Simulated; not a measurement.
Single-point calculation, with input and output: KNa

The run: single-point calculation of KNa. Method and program: MP2/def2-SVP, RHF.

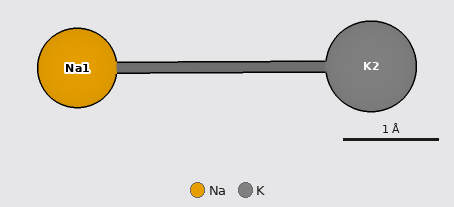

**Figure 1.** The structure as given in the input (ball-and-stick view, seen on its broad side; atoms are numbered from 1 in the order of the input). Sticks mark near contacts. Bond lengths as drawn: K–Na 3.10 Å.

Summary

- outcome: converged
- total energy: −760.926364 hartree
- SCF energy: −760.860949 hartree
- MP2 energy: −760.926364 hartree
- correlation energy: −0.065415 hartree
- basis functions: 39
- SCF solution under orbital rotations: stable within restricted orbitals
- hardware: 1 thread of Intel Xeon @ 2.50GHz (Skylake/Cascade Lake), 189 GiB of memory available, shared host
- wall time: 0.53 s
- peak memory: 0.081 GiB

The input
```yaml
basis:
  gaussian: {orbitals: def2-SVP}
crystal:
  periodic: [false, false, false]
  atoms:
    - {symbol: Na, position_ang: [1.242590, -0.136800, 0.786370]}
    - {symbol: K, position_ang: [0.041610, 1.252000, 3.286430]}
correlation: {method: mp2, frozen_orbitals: {K: 5, Na: 1}}
```

Command:
```bash
dft run molecule.yaml --threads 1 --pin off --max-ram 2610MiB --events-out events.jsonl --progress --plain --runs-dir runs
```

What the program printed
```
Functional definition: HF
  name "HF"
  exchange = exact_x
  correlation = 0
363 factors; integrals over basis functions are off by at most 6.5e-4 eV
mean field evaluation 1: about -20704.0326 eV, gradient 2.4e0 eV
mean field evaluation 2: about -20704.0331 eV, gradient 2.4e0 eV
mean field evaluation 4: about -20704.0805 eV, gradient 2.2e-1 eV
mean field evaluation 8: about -20704.0812 eV, gradient 8.7e-5 eV
mean field -20704.08116022 eV, -760.8609489078 hartree, gradient 1.1e-6 eV, S^2 0.000000; 0 other end points of the search recorded, 0 dependent functions left out; unrestricted orbitals would lower it
6 core orbitals not correlated: weight in the atoms' cores, before any rotation towards them, 1.000 or more for the frozen orbitals, at most 0.000 for the correlated occupied ones
reference -20704.08116022 eV, -760.8609489078 hartree; 9, 9 occupied and 24, 24 virtual orbitals, 363 factors
second order -1.78002180 eV of doubles, -0.00000000 eV of singles
Total energy: -20705.86118202 eV, -760.9263635026 hartree
```
